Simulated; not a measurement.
**Computed against measured: atomisation enthalpy at 298 K**

8 molecules with two or more fluorines; the atomisation enthalpy at 298 K in kJ/mol, computed less measured. Shapes, held fixed at every level: PBE0-D4/def2-TZVP. Flexible molecules stand in one conformer, not always the lowest. Thermal terms are harmonic and unscaled (PBE0-D4/def2-TZVP); the spin-orbit lowering of the free atoms is taken from their spectra. Programs: an electronic-structure code. Measured values: Active Thermochemical Tables, NIST-JANAF tables.

Levels: A = HF/def2-SVP; B = HF/def2-TZVPP; C = BHLYP/STO-3G; D = B3LYP-D4/def2-TZVPP; E = CCSD(T)/CBS estimate.

```
                    molecule  from tabulated heats     A     B     C    D    E
     SF2 (sulfur difluoride)                   732  -478  -415  -231  -16   -5
BClF2 (chlorodifluoroborane)                  1736  -390  -410   +12  -15   -5
           BHF2 (SMILES FBF)                  1681  -362  -377   +93   -4   -3
     BF3 (boron trifluoride)                  1944  -437  -455   -76  -19   -7
     SOF2 (thionyl fluoride)                  1229  -773  -630  -830  +15  +41
    S2F2 (Difluorodisulfane)                  1049  -709  -609  -333  -28  -24
     CHF3 (trifluoromethane)                  1869  -589  -612  -157  -17   -1
    SiH2F2 (SMILES F[SiH2]F)                  1836  -520  -461  -140  -41   -9
```

(1) Which level does best on this set, which worst, and which err to one side?

Answers

(1) 
```
               level                   kind  mean error  mean absolute error  worst case
         HF/def2-SVP           Hartree–Fock      -532.2                532.2        SOF2
       HF/def2-TZVPP           Hartree–Fock      -496.1                496.1        SOF2
        BHLYP/STO-3G          global hybrid      -207.8                234.0        SOF2
 B3LYP-D4/def2-TZVPP          global hybrid       -15.6                 19.4      SiH2F2
CCSD(T)/CBS estimate  coupled cluster or CI        -1.6                 11.9        SOF2
```

On this set CCSD(T)/CBS estimate has the smallest mean absolute error and HF/def2-SVP the largest. HF/def2-SVP is too low in 8 of 8; HF/def2-TZVPP is too low in 8 of 8; BHLYP/STO-3G is too low in 6 of 8; B3LYP-D4/def2-TZVPP is too low in 7 of 8; CCSD(T)/CBS estimate is too low in 7 of 8. The heats of SF2 come from older tables and can be uncertain by 10 kJ/mol or more. Heats of the atoms come from ATcT where it has them, that of boron, 570 kJ/mol, from recent work. The levels differ in basis as well as in method. With so many references in doubt the order of the levels isn't settled. The tabulated values of BClF2, BHF2, SOF2, S2F2, SiH2F2 are in doubt (older tables, estimates, or at odds with other calculations) and kept here. Over the 3 molecules whose values aren't doubted the mean absolute errors are A 501.3; B 494.0; C 154.7; D 17.3; E 4.3. The largest two are near a tie. Hartree–Fock lacks correlation and underbinds. The CBS estimate extrapolates MP2 from def2-TZVPP and def2-QZVPP and adds CCSD(T) − MP2 in the triple-zeta set or, for some species, extrapolates the CCSD(T) correlation energy itself, cores frozen. The set is small.

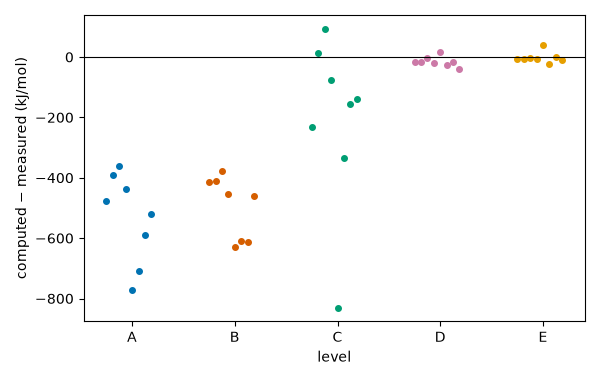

Errors of each level, one point a molecule.

Time and hardware: 75 of the runs behind this needed 0.06 to 28 s of wall time each (median 1 s), on 1 to 4 threads of various Arm Neoverse and Intel Xeon processors (where recorded). Among them: CCSD(T)/def2-SVP single point (8 runs), 0.3 to 0.7 s each on 2 to 4 threads; B3LYP-D4/def2-TZVPP single point (8 runs), 0.4 to 1.7 s each on 2 to 4 threads; CCSD(T)/def2-TZVPP single point (8 runs), 1.3 to 6 s each on 2 to 4 threads; PBE0-D4/def2-TZVP vibrational analysis (8 runs), 2.9 to 17 s each on 2 to 4 threads. Launch command of the longest: `dft run run.yaml --threads 1 --pin off --max-ram 3480MiB --events-out events.jsonl --progress --plain --runs-dir runs`. This isn't a like-for-like benchmark. Some hosts were shared, and the program was a development build.
